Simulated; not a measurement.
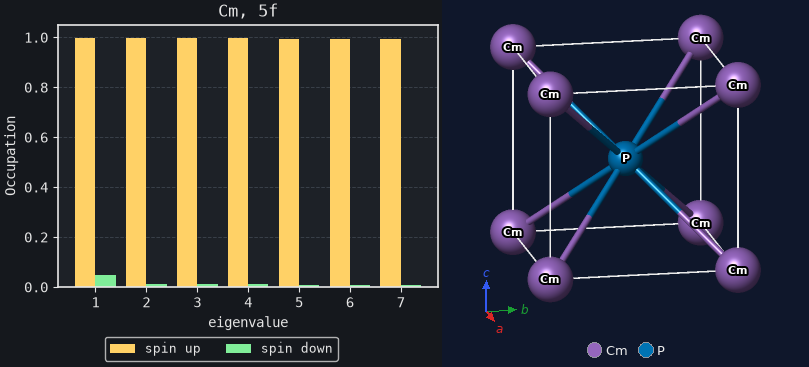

Eigenvalues of the local occupation matrix of the f shell (Löwdin-orthogonalised atomic projectors). The structure is drawn too.

System: CmP, space group Pm-3m (No. 221), 2 atoms in the cell, CsCl type.

```xyz
2
Lattice="3.5975 0.0000 0.0000 0.0000 3.5975 0.0000 0.0000 0.0000 3.5975" Properties=species:S:1:pos:R:3 pbc="T T T"
Cm    0.0000    0.0000    0.0000
P     1.7988    1.7988    1.7988
```

DFT PBE+U, scalar-relativistic, plane waves, PAW, Ueff = 4 eV on Cm f, spin-polarised, 6×6×6 k mesh, 420 eV cutoff, Gaussian smearing of 0.05 eV.

### How many states of the shell are filled, counting eigenvalues over 0.6?

Counting eigenvalues over 0.6 as filled, Cm has 7 filled f states (f⁷), 7 up and 0 down; the eigenvalues sum to 7.1. The small eigenvalues come from mixing with neighbours' orbitals.

The run may have settled in a state above the lowest, so this need not be the ground state. The structure was built from a prototype or by substitution, so it need not be a known phase. The k mesh is coarse for this system. Spin-orbit coupling is left out, which matters for Cm.

Cost: the PBE+U single point behind this (2 atoms in its input) took 3.9 s (wall time) on 2 threads of Arm Neoverse V1. Launch command: `dft run input.yaml --threads 2 --pin off --max-ram 3072MiB --backend cpu --events-out ev --progress --plain --runs-dir out`. The host was shared, so the time is rough. The program was a development build.
